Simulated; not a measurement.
## Single-point calculation, with input and output: AlClOF

- system: AlClOF, multiplicity 2, SMILES [O][Al]([F])[Cl]
- method: B3LYP/6-31G*, UKS

The geometry comes from this level: PBE0-D4/def2-TZVP.

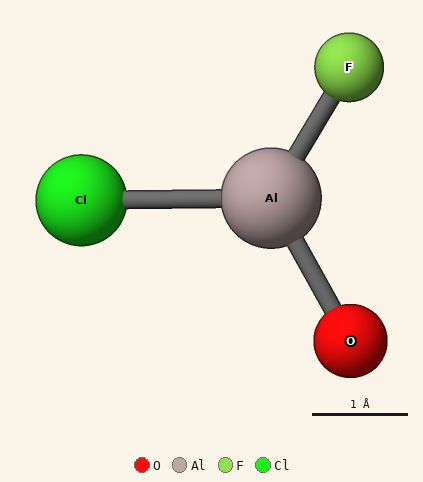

**Figure 1.** The structure (ball-and-stick view, seen at a tilt). Sticks mark near contacts. Bond lengths as drawn: Al–Cl 2.06 Å, Al–F 1.63 Å and Al–O 1.72 Å.

### Summary

| quantity | value |
| --- | --- |
| outcome | converged |
| total energy | −877.788273 hartree |
| basis functions | 64 |
| ⟨S²⟩ | 0.753 |
| SCF solution under orbital rotations | stable |
| HOMO (either spin) | −9.11 eV |
| LUMO (either spin) | −5.34 eV |
| hardware | 1 thread of Arm Neoverse V2, 24 GiB of memory available, shared host |
| wall time | 12 s |
| peak memory | 0.26 GiB |

### Input
```yaml
crystal:
  periodic: [false, false, false]
  atoms:
    - {symbol: O, position_ang: [0.993300, 0.591700, 1.294800]}
    - {symbol: Al, position_ang: [0.061900, -0.095200, 0.016700]}
    - {symbol: F, position_ang: [0.278100, -1.671200, -0.348900]}
    - {symbol: Cl, position_ang: [-1.277700, 1.114400, -0.982900]}
basis:
  gaussian:
    orbitals: 6-31G_st_-spherical.json
magnetization:
  spin_polarized: true
  initial_magnetization: 1
hamiltonian:
  xc: {name: B3LYP}
accuracy: high
output: {orbitals: {seedname: orbitals}}
```

Launched with:
```bash
dft run input.yaml --threads 1 --pin off --max-ram 3480MiB --events-out events.jsonl --progress --plain --runs-dir runs
```

### Output
```
Functional definition: B3LYP
  name "B3LYP"
  parameter a0 = 0.2
  parameter ax = 0.72
  parameter ac = 0.81
  exchange = (1 - a0 - ax)*slater_x + ax*b88_x + a0*exact_x
  correlation = (1 - ac)*vwn_rpa_c + ac*lyp_c
1239 factors; integrals over basis functions are off by at most 3.8e-9 eV
mean field evaluation 1: about -23868.0919 eV, gradient 5.6e1 eV
mean field evaluation 2: about -23661.0919 eV, gradient 1.4e2 eV
mean field evaluation 4: about -23883.5158 eV, gradient 2.4e1 eV
mean field evaluation 8: about -23885.7638 eV, gradient 4.0e-1 eV
mean field evaluation 16: about -23885.8357 eV, gradient 6.3e-3 eV
mean field evaluation 32: about -23885.8357 eV, gradient 1.3e-6 eV
mean field -23885.83570680 eV, -877.7882718240 hartree, gradient 6.9e-8 eV, S^2 0.752929; 4 other end points of the search recorded, 0 dependent functions left out
reference -23885.83574303 eV, -877.7882731553 hartree; 24, 23 occupied and 40, 41 virtual orbitals, 1239 factors
Total energy: -23885.83574303 eV, -877.7882731553 hartree
```
